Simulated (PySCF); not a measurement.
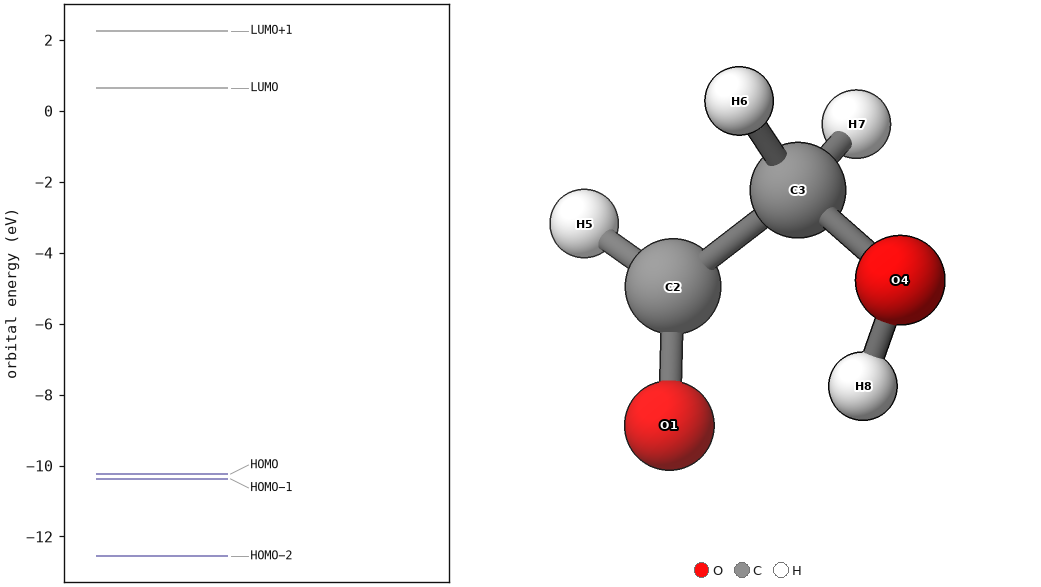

C₂H₄O₂ (hydroxy acetaldehyde), SMILES O=CCO. Kohn-Sham orbital energies near the frontier, ωB97X-D/def2-SVPD with PySCF, at a PBE0-D3(BJ)/def2-SVP geometry (no frequency check), isolated molecule; empty levels in grey, levels within 0.03 eV side by side.

> Where do the frontier orbitals lie?

HOMO at −10.24 eV, LUMO at 0.64 eV, 10.88 eV apart.

> How far below the HOMO does the next level lie?

0.14 eV.

> List the levels with the atoms that carry most of them (a dash for levels above zero or within 0.03 eV of another, where shares mean little).

```csv
orbital,energy (eV),Löwdin shares
LUMO+1,2.26,–
LUMO,0.64,–
HOMO,−10.24,"O1 57 %, C2 16 %, C3 12 %"
HOMO−1,−10.38,"O4 65 %, C3 15 %, H6/H7 6 % each"
HOMO−2,−12.55,"O4 63 %, O1 13 %, C3 9 %"
```

Caveats: one conformer of a flexible molecule; empty levels above zero depend strongly on the basis.

The TDDFT wB97X-D/def2-SVPD run behind this (8 atoms in its input) took 22 s (wall time) on one thread of Arm Neoverse V1, with a peak memory of 0.52 GiB. The host was shared with other jobs.
